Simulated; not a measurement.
PrHg: single-point calculation

PrHg (2 atoms in the cell), computed with DFT PBEsol+U, scalar-relativistic, plane waves, PAW, Ueff = 5 eV on Pr f, no spin polarisation.

It belongs to a series of runs on one base structure; here: no spin polarisation. Figures and captions count atoms from 1; the log counts them from 0 in places.

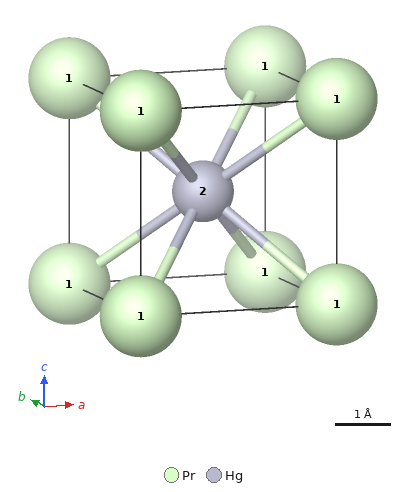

The structure as given in the input (ball-and-stick view of the cell of the calculation, seen slightly off an axis; atoms are numbered from 1 in the order of the input). An atom can appear more than once, as a periodic image.

## Input file
```yaml
crystal:
  lattice:
    - [3.798997889, 0.0, 0.0]
    - [0.0, 3.798997889, 0.0]
    - [0.0, 0.0, 3.798997889]
  atoms:
    - { symbol: Pr, position: [0.0, 0.0, 0.0] }
    - { symbol: Hg, position: [0.5, 0.5, 0.5] }
basis:
  ecutwfc: 420
  ecutrho_ratio: 4
kpoints:
  mp_grid: { grid: [8, 8, 8] }
hamiltonian:
  xc: pbesol
  hubbard: { sites: [{ species: Pr, l: f, u_eff: 5.0 }] }
scf:
  occupations: { method: gaussian, width: 0.05 }
output:
  forces: true
  stress: true
  eigenvalues: true
  populations: true
  hubbard: { sites: [{ species: Pr, l: f }] }
```

Command:
```bash
dft run input.yaml --threads 4 --pin off --max-ram 9216MiB --backend cpu --events-out ev --progress --plain --runs-dir out
```

## The program's output
```
Pr: projections on atomic orbitals take those of the free atom [Kr 4d10] 4f3 5s2 5p6 5d0 6s2, of charge +0.00 (hamiltonian.pseudopotentials.projection_atoms); the dataset's partial waves leave at most 1.4e-3 of an orbital's norm unspanned inside its sphere
Hg: projections on atomic orbitals take those of the free atom [Kr 4d10 4f14] 5s2 5p6 5d10 6s2, of charge +0.00 (hamiltonian.pseudopotentials.projection_atoms); the dataset's partial waves leave at most 1.0e-4 of an orbital's norm unspanned inside its sphere
band count auto-derived: 26, from the close of a first SCF at 21 (N_el = 33.0; filled up to band 17; 21 by the electrons, moments and atoms)
Engine: dft, aarch64-unknown-linux-gnu
Pseudopotentials: kind: paw
Pseudopotential: Pr, paw, valence charge 13, recommended cutoff 420 eV (normal), Pr.paw
Pseudopotential: Hg, paw, valence charge 20, recommended cutoff 420 eV (normal), Hg.paw
Functional definition: PBEsol
  exchange = pbesol_x
  correlation = pbesol_c
Crystal: 2 atoms, lattice volume = 54.829 Å³
Basis set: ecut = 420 eV, 1045 PW (Γ), exchange–correlation on 54×54×54 points (8 copies of the dense FFT grid, shifted against one another)
Bands: 21, of which v1, the nominal top of the filled ones, is band 17 counted from 1 (16 counted from 0)
Symmetry: 48 space group operations
Space group: Pm-3m (ITA 221), of the structure as read, at distance tolerance 3.8e-5 Å
k-points: 35 of 512
Non-local potential: Pr, projectors of the file, l = 0: 3, l = 1: 2, l = 2: 2, l = 3: 3
Non-local potential: Hg, projectors of the file, l = 0: 3, l = 1: 2, l = 2: 2, l = 3: 1
PAW form: soft (Blöchl's): semilocal exchange-correlation on the pseudo side does not see the compensation charge
PAW frozen core: Pr, regenerated for the run's functional, and the local potential with it (the file was generated under x = pbe(κ = 0.804, μ = 0.2195149727645171), c = pbe(β = 0.06672455060314922))
PAW frozen core: Hg, regenerated for the run's functional, and the local potential with it (the file was generated under x = pbe(κ = 0.804, μ = 0.2195149727645171), c = pbe(β = 0.06672455060314922))
PAW one-centre angular grid: Pr, 590 points (default); XC on 64 Gauss nodes
PAW one-centre angular grid: Hg, 590 points (default); XC on 64 Gauss nodes
Initial density: superposition of atomic densities (chi_scale 0.1, normalization cell, long waves kept (reshape's long-wave potential 0.00 eV rms))
Initial wavefunctions: pseudopotential atomic-orbital guess
Functional: x = pbesol(κ = 0.804, μ = 0.12345679012345678), c = pbesol(β = 0.046)
SCF iter   1: F=—  HF=-20508.999431 eV  |F-HF|=—  |Δ(HF+E_count)|=         —  Δρ=2.20e-1  dr2=4.38e1  ethr=3.10e-3  ⟨swp⟩=3.6  Hψ=2708  notcnv=0
preconditioner: auto → Kerker (q_TF=auto, 2.507 Å⁻¹)  [metal: Δε(μ)=0.001 eV  Ē_g=6.655 eV  σ=0.050 eV  W_gap=0.01  n_scr=18 (ndim 8)  ℏωp=24.1 eV  f_vac=0.000  D(μ)=57.73/eV (n_scr^D=2468)]
SCF iter   2: F=—  HF=-20514.679087 eV  |F-HF|=—  |Δ(HF+E_count)|=    5.68e0  Δρ=2.80e-1  dr2=3.84e1  ethr=3.10e-3  ⟨swp⟩=4.1  Hψ=2109  notcnv=0  defer=1
SCF iter   3: F=—  HF=-20508.194626 eV  |F-HF|=—  |Δ(HF+E_count)|=    6.48e0  Δρ=2.31e-1  dr2=2.51e1  ethr=3.10e-3  ⟨swp⟩=4.5  Hψ=1869  notcnv=0  defer=10
SCF iter   4: F=—  HF=-20506.202834 eV  |F-HF|=—  |Δ(HF+E_count)|=    1.99e0  Δρ=1.26e-1  dr2=7.56e0  ethr=3.10e-3  ⟨swp⟩=3.9  Hψ=1811  notcnv=0  defer=8
SCF iter   5: F=—  HF=-20516.072647 eV  |F-HF|=—  |Δ(HF+E_count)|=    9.87e0  Δρ=4.79e-1  dr2=1.43e2  ethr=3.10e-3  ⟨swp⟩=4.2  Hψ=2126  notcnv=0  defer=1  recentre
SCF iter   6: F=—  HF=-20520.242984 eV  |F-HF|=—  |Δ(HF+E_count)|=    4.17e0  Δρ=5.54e-1  dr2=1.76e2  ethr=3.10e-3  ⟨swp⟩=2.1  Hψ=1615  notcnv=0
SCF iter   7: F=—  HF=-20505.576481 eV  |F-HF|=—  |Δ(HF+E_count)|=    1.47e1  Δρ=9.39e-2  dr2=4.49e0  ethr=3.10e-3  ⟨swp⟩=4.5  Hψ=2245  notcnv=0  defer=4
SCF iter   8: F=—  HF=-20505.876688 eV  |F-HF|=—  |Δ(HF+E_count)|=   3.00e-1  Δρ=1.29e-1  dr2=8.99e0  ethr=3.10e-3  ⟨swp⟩=3.6  Hψ=1388  notcnv=0  defer=2
SCF iter   9: F=—  HF=-20505.640069 eV  |F-HF|=—  |Δ(HF+E_count)|=   2.37e-1  Δρ=1.22e-1  dr2=7.51e0  ethr=3.10e-3  ⟨swp⟩=3.9  Hψ=1748  notcnv=0  defer=1
SCF iter  10: F=—  HF=-20505.387702 eV  |F-HF|=—  |Δ(HF+E_count)|=   2.52e-1  Δρ=2.22e-2  dr2=3.04e-1  ethr=3.10e-3  ⟨swp⟩=2.7  Hψ=1576  notcnv=0
SCF iter  11: F=—  HF=-20505.381107 eV  |F-HF|=—  |Δ(HF+E_count)|=   6.60e-3  Δρ=9.67e-3  dr2=7.23e-2  ethr=9.23e-4  ⟨swp⟩=2.9  Hψ=880  notcnv=0
SCF iter  12: F=—  HF=-20505.387461 eV  |F-HF|=—  |Δ(HF+E_count)|=   6.35e-3  Δρ=3.23e-2  dr2=5.21e-1  ethr=2.19e-4  ⟨swp⟩=3.8  Hψ=1027  notcnv=0  recentre
SCF iter  13: F=—  HF=-20505.381807 eV  |F-HF|=—  |Δ(HF+E_count)|=   5.65e-3  Δρ=1.90e-2  dr2=1.76e-1  ethr=2.19e-4  ⟨swp⟩=2.9  Hψ=1108  notcnv=0
SCF iter  14: F=—  HF=-20505.380537 eV  |F-HF|=—  |Δ(HF+E_count)|=   1.27e-3  Δρ=1.37e-2  dr2=9.37e-2  ethr=2.19e-4  ⟨swp⟩=2.7  Hψ=840  notcnv=0
SCF iter  15: F=—  HF=-20505.378963 eV  |F-HF|=—  |Δ(HF+E_count)|=   1.57e-3  Δρ=1.87e-3  dr2=1.67e-3  ethr=2.19e-4  ⟨swp⟩=2.9  Hψ=865  notcnv=0
SCF iter  16: F=—  HF=-20505.379031 eV  |F-HF|=—  |Δ(HF+E_count)|=   6.77e-5  Δρ=2.25e-3  dr2=2.59e-3  ethr=5.07e-6  ⟨swp⟩=1.2  Hψ=759  notcnv=0
SCF iter  17: F=—  HF=-20505.378992 eV  |F-HF|=—  |Δ(HF+E_count)|=   3.94e-5  Δρ=1.07e-3  dr2=5.99e-4  ethr=5.07e-6  ⟨swp⟩=1.1  Hψ=740  notcnv=0
SCF iter  18: F=—  HF=-20505.378975 eV  |F-HF|=—  |Δ(HF+E_count)|=   1.62e-5  Δρ=1.14e-4  dr2=6.49e-6  ethr=1.81e-6  ⟨swp⟩=1.3  Hψ=745  notcnv=0
SCF iter  19: F=—  HF=-20505.378974 eV  |F-HF|=—  |Δ(HF+E_count)|=   9.28e-7  Δρ=6.22e-5  dr2=1.89e-6  ethr=1.97e-8  ⟨swp⟩=1.6  Hψ=781  notcnv=0
SCF iter  20: F=—  HF=-20505.378974 eV  |F-HF|=—  |Δ(HF+E_count)|=   4.58e-8  Δρ=2.69e-5  dr2=4.12e-7  ethr=5.72e-9  ⟨swp⟩=1.0  Hψ=736  notcnv=0
SCF iter  21: F=-20505.378974 eV  HF=-20505.378974 eV  |F-HF|=2.89e-8  |Δ(HF+E_count)|=   1.01e-8  Δρ=6.96e-6  dr2=2.77e-8  ethr=3.03e-10  ⟨swp⟩=4.9  Hψ=3481  notcnv=0
SCF 1, on 21 bands, converged in 21 iterations: F = -20505.378974 eV; the run's SCF on all bands comes behind
  greatest PAW one-centre occupation: 1.000 electrons in one spin orbital (limit 2), on the Hg atom at site 1 (counted from 0), in its partial waves of l = 0
The result of the SCF on 21 bands, without a stress, told ahead of the SCF on all bands, whose result is the run's:
SCF converged after 21 iterations
Free energy (F): -20505.378974 eV
Harris-Foulkes:  -20505.378974 eV  (|F-HF|=2.89e-8)
Internal energy: -20505.327718 eV  (E = F + TS)
E sigma→0 (E₀):  -20505.353346 eV
Entropy (-TS):   -0.051257 eV (-25.628 meV/atom)
Fermi energy:    14.357611 eV
--- Per-component energies (eV) ---
  E_band       = -410.970183
  E_kinetic    = 951.495729
  E_local      = -3356.519704  (includes V_loc(G=0)·N_el)
  E_nonlocal   = 130.014358
  E_hartree    = 1405.772098
  E_xc         = -443.821229
  E_vxc        = -510.087606  (∫ρ·V_xc dr)
  E_hubbard    = 3.548044  (on-site DFT+U / exact-exchange correction)
  E_vhub       = 1.806511  (the Hubbard potential's part of the band-sum identity)
  E_paw        = -15346.498138  (= ΣΔE_a)
  E_vpaw       = -439.226873  (= ΣTr[D̂ρ^β])
  E_aug_tail   = 0.000819  (compensation charges beyond the density's cutoff)
  E_ewald      = -3849.943833
  E_core_change = 0.624137  (= ΣΔE_core)
  E_smearing   = -0.051257  (= −TS)
  E_closure    = -0.000000  (closes the sum)
  Σ components = -20505.378974   (vs F -20505.378974, Δ=0.00e0)
--- Forces (eV/Å), atoms counted from 1 ---
  atom   1  Pr    -0.00000000     0.00000000     0.00000000
  atom   2  Hg     0.00000000    -0.00000000    -0.00000000
  max |Σ_I F_I| component: 3.36e-29 eV/Å
--- Band table (eV; the first three rows and the last of 35) ---
  k-point 0: bands = ["-101.1126", "-49.4703", "-49.4703", "-49.4703", "-22.2838", "-4.0129", "-4.0129", "-4.0129", "6.6828", "6.6828", "7.0092", "7.1589", "7.1589", "7.1589", "14.3648", "14.3648", "14.3856", "14.3856", "14.3856", "15.7306", "15.8867"]
  k-point 1: bands = ["-101.1125", "-49.4706", "-49.4704", "-49.4704", "-22.2784", "-4.0989", "-4.0079", "-4.0079", "6.7043", "6.7568", "7.1537", "7.1537", "7.1669", "7.2488", "14.3384", "14.3402", "14.3753", "14.3954", "14.3954", "15.7328", "15.8813"]
  k-point 2: bands = ["-101.1121", "-49.4713", "-49.4704", "-49.4704", "-22.2656", "-4.2983", "-3.9956", "-3.9956", "6.7569", "6.9281", "7.1421", "7.1421", "7.1862", "7.9291", "13.7246", "14.2788", "14.3426", "14.4274", "14.4274", "15.7383", "15.8678"]
  k-point 34: bands = ["-101.1052", "-49.4720", "-49.4720", "-49.4720", "-22.1816", "-4.4029", "-4.4029", "-4.4029", "7.0471", "7.0471", "7.0471", "7.5265", "7.5265", "11.9755", "12.1674", "12.1674", "12.1674", "14.3895", "14.3895", "14.3895", "15.8557"]
Of that result alone: the search or the solves at the SCF's close seem to have found levels that the self-consistency loop had missed (the run counts 4). By its estimate they hold under 1e-12 electrons; where the run keeps them, the occupations were computed again with them
Bands: 26, of which v1, the nominal top of the filled ones, is band 17 counted from 1 (16 counted from 0)
Initial density: handed on by an earlier stage of this run
iter 1 solved again at ethr=2.67e-7 eV; its pass at ethr=3.10e-3 eV (dr2=8.83e-5 eV) is discarded
SCF iter   1: F=—  HF=-20505.378975 eV  |F-HF|=—  |Δ(HF+E_count)|=         —  Δρ=4.97e-6  dr2=1.41e-8  ethr=2.67e-7  ⟨swp⟩=3.3  Hψ=5679  notcnv=0
eigensolver tolerance schedule: the retry pair's looser diagonalisation over-reported the residual by 6272.14 of it (diagonalisation noise at 1.18 of the residual, at the tolerance the schedule requests for it); recorded, not acted on — ethr = c·dr2/N_el stays at c = 1.0e-1
preconditioner: auto → Kerker (q_TF=auto, 2.507 Å⁻¹)  [metal: Δε(μ)=0.003 eV  Ē_g=9.909 eV  σ=0.050 eV  W_gap=0.04  n_scr=18 (ndim 8)  ℏωp=24.1 eV  f_vac=0.000  D(μ)=41.01/eV (n_scr^D=1418)]
SCF iter   2: F=—  HF=-20505.378974 eV  |F-HF|=—  |Δ(HF+E_count)|=   1.83e-7  Δρ=4.76e-5  dr2=1.18e-6  ethr=4.26e-11  ⟨swp⟩=6.6  Hψ=4102  notcnv=0
SCF iter   3: F=-20505.378974 eV  HF=-20505.378974 eV  |F-HF|=1.23e-8  |Δ(HF+E_count)|=   2.78e-8  Δρ=5.61e-6  dr2=1.53e-8  ethr=4.26e-11  ⟨swp⟩=1.4  Hψ=2467  notcnv=0
SCF 2 converged in 3 iterations: F = -20505.378974 eV  dr2 = 1.53e-8
```

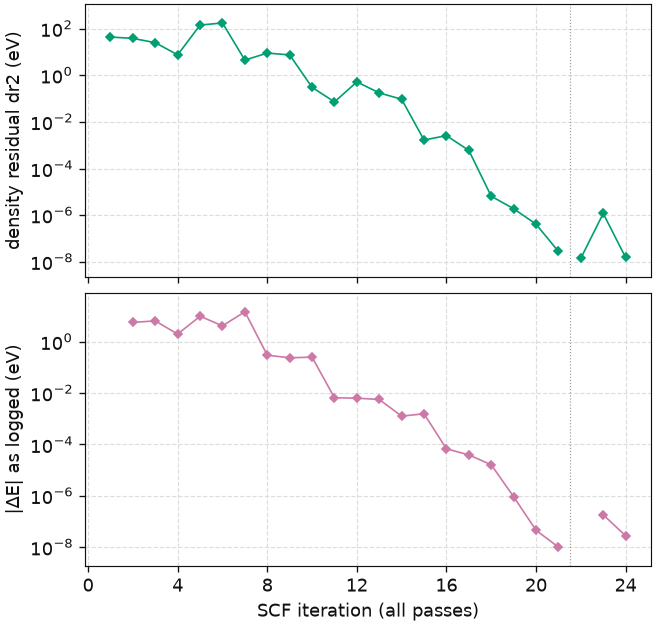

Convergence of the self-consistent field: density residual dr2 and size of the energy change against the SCF iteration. The dotted line parts a first SCF on fewer bands from the closing SCF on all bands, which starts from the first one's density. The passes take 21 and 3 iterations.

```
SCF converged after 24 iterations (21 of them on 21 bands)
Free energy (F): -20505.378974 eV
Harris-Foulkes:  -20505.378974 eV  (|F-HF|=1.23e-8)
Internal energy: -20505.327716 eV  (E = F + TS)
E sigma→0 (E₀):  -20505.353345 eV
Entropy (-TS):   -0.051258 eV (-25.629 meV/atom)
Fermi energy:    14.357578 eV
--- Per-component energies (eV) ---
  E_band       = -410.970430
  E_kinetic    = 951.494852
  E_local      = -3356.527618  (includes V_loc(G=0)·N_el)
  E_nonlocal   = 130.021276
  E_hartree    = 1405.776097
  E_xc         = -443.820246
  E_vxc        = -510.086316  (∫ρ·V_xc dr)
  E_hubbard    = 3.548133  (on-site DFT+U / exact-exchange correction)
  E_vhub       = 1.806590  (the Hubbard potential's part of the band-sum identity)
  E_paw        = -15346.501334  (= ΣΔE_a)
  E_vpaw       = -439.230138  (= ΣTr[D̂ρ^β])
  E_aug_tail   = 0.000819  (compensation charges beyond the density's cutoff)
  E_ewald      = -3849.943833
  E_core_change = 0.624137  (= ΣΔE_core)
  E_smearing   = -0.051258  (= −TS)
  E_closure    = 0.000000  (closes the sum)
  Σ components = -20505.378974   (vs F -20505.378974, Δ=0.00e0)
--- Forces (eV/Å), atoms counted from 1 ---
  atom   1  Pr     0.00000000     0.00000000    -0.00000000
  atom   2  Hg     0.00000000    -0.00000000     0.00000000
  max |Σ_I F_I| component: 3.94e-30 eV/Å
--- Stress (GPa, compression-positive) ---
       -2.389560      -0.000000       0.000000
        0.000000      -2.389560       0.000000
        0.000000       0.000000      -2.389560
  P = ⅓ Tr σ = -2.3896 GPa (-23.896 kbar)
--- Band table (eV; the first three rows and the last of 35) ---
  k-point 0: bands = ["-101.1126", "-49.4703", "-49.4703", "-49.4703", "-22.2838", "-4.0129", "-4.0129", "-4.0129", "6.6828", "6.6828", "7.0092", "7.1589", "7.1589", "7.1589", "14.3648", "14.3648", "14.3855", "14.3855", "14.3855", "15.7306", "15.8867", "15.8867", "15.8867", "18.4615", "18.4615", "18.4615"]
  k-point 1: bands = ["-101.1125", "-49.4706", "-49.4704", "-49.4704", "-22.2784", "-4.0989", "-4.0079", "-4.0079", "6.7042", "6.7568", "7.1537", "7.1537", "7.1669", "7.2488", "14.3383", "14.3402", "14.3753", "14.3954", "14.3954", "15.7327", "15.8812", "15.8953", "15.8953", "17.4045", "17.4045", "18.4029"]
  k-point 2: bands = ["-101.1121", "-49.4713", "-49.4704", "-49.4704", "-22.2656", "-4.2983", "-3.9956", "-3.9956", "6.7569", "6.9281", "7.1421", "7.1421", "7.1861", "7.9291", "13.7246", "14.2788", "14.3426", "14.4274", "14.4274", "15.7383", "15.8677", "15.8986", "15.8986", "16.3132", "16.3132", "17.9995"]
  k-point 34: bands = ["-101.1052", "-49.4720", "-49.4720", "-49.4720", "-22.1816", "-4.4029", "-4.4029", "-4.4029", "7.0471", "7.0471", "7.0471", "7.5265", "7.5265", "11.9755", "12.1674", "12.1674", "12.1674", "14.3894", "14.3894", "14.3894", "15.8556", "16.0197", "16.0197", "16.0197", "19.9732", "19.9732"]
Occupation matrices written to [file]
--- Löwdin populations: 2 sites ---
  site symbol       q [e]
     0     Pr     13.8298
     1     Hg     18.9381
  spilling = 0.007033 (of n_electrons = 33.000000)
--- Occupation matrices: 1 shell (run DFT+U table (all-electron-ortho-atomic); ε = 3.61e-3) ---
  Pr0 f_4F: site group Oh (m-3m)
  Pr0 f_4F -      Tr n = 1.0580  λ = 0.009 0.009 0.009 0.009 0.341 0.341 0.341  [4× z(x2-y2) 0.25 (T2u 0.75) T2u(0.75) | 3× z3 0.33 (T1u 1.00) T1u(1.00)]
  Tr n, λ and their labels are of the run-group-symmetrised matrices; stabiliser: 96 of 96 elements of G0×{1,Θ} (closed), max defect 1.4e-15 at τ = 7.7e-4
```

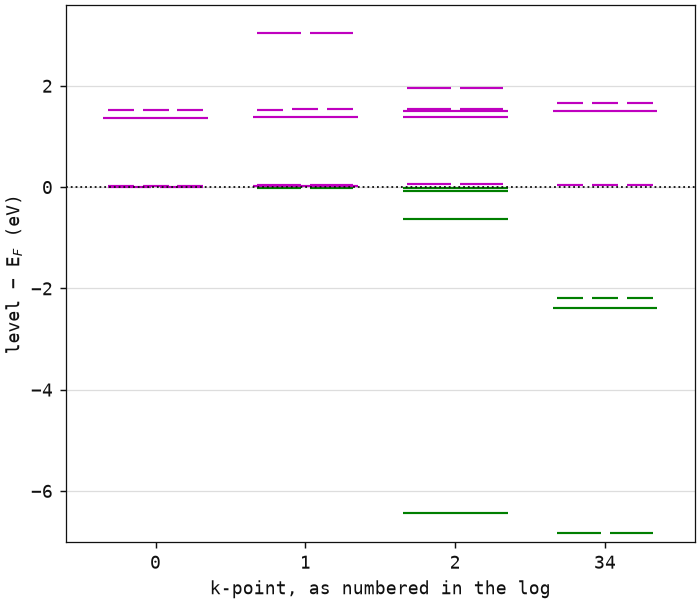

Kohn–Sham levels near the Fermi level (dotted) at the few k-points that the log prints; levels within 0.02 eV of each other stand side by side. The system is metallic on the full mesh.

## Key numbers

| quantity | value |
| --- | --- |
| outcome | converged |
| space group (tolerance 0.01 Å) | Pm-3m (221) |
| electrons treated | 33 |
| free energy | −20505.3790 eV |
| Fermi energy | 14.358 eV |
| gap on the k-point mesh | none (metallic) |
| pressure | −2.39 GPa |
| largest force (length of the vector) | under 0.001 eV/Å |
| hardware | 4 threads of Arm Neoverse V1, 24 GiB of memory available, shared host |
| wall time | 4.4 s (CPU time 14 s) |
| peak memory | 0.42 GiB |

## Remarks

The f shell of Pr is treated without spin polarisation or localised f states, so volume, moduli and energies can differ much from those of the real material. DFT+U on an f shell has many self-consistent states, and spin–orbit coupling is left out here.
